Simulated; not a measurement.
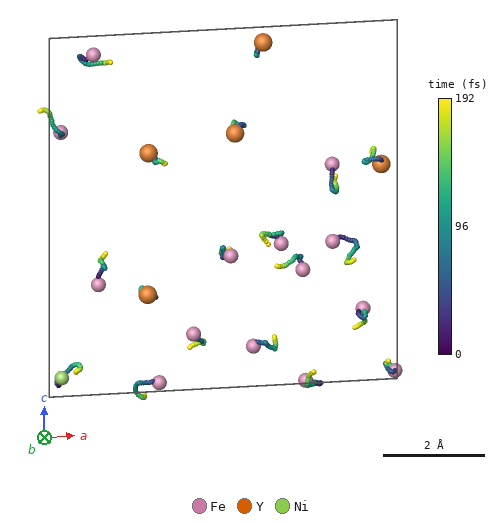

First-principles dynamics of an amorphous cell of composition Y₅Fe₁₄Ni (20 atoms in the cell), 192 fs long. It starts from the last geometry of an earlier run, with fresh velocities. Dots mark each atom's position at evenly spaced times, coloured by time; spheres stand at the starting positions. Seen along the b axis in the simulation cell.

Method: DFT PBE, scalar-relativistic, plane waves, PAW. Run with plane-wave cutoff 420 eV; k-point mesh 1 × 1 × 1; Fermi-Dirac smearing 0.0905 eV; set temperature 1050 K; time step 3 fs.

### What do the traces tell about the motion?

Root-mean-square distances from the starting positions over the second half, with the common drift of all atoms taken out: Ni 0.57 Å, Fe 0.46 Å, Y 0.27 Å. The run lasts only 192 fs, too short to tell vibration from diffusion.

Limits of the set-up: the k-point mesh may be coarse for a cell with partly filled bands; the periodic images lie only 6.9 Å apart, so the values are limited by the cell's size.

The PBE dynamics run behind this (20 atoms in its input) took 3.5 min of wall time on 2 threads of Arm Neoverse V2, with a peak memory of 0.68 GiB. The host was shared, so the time is rough. The program was a development build.
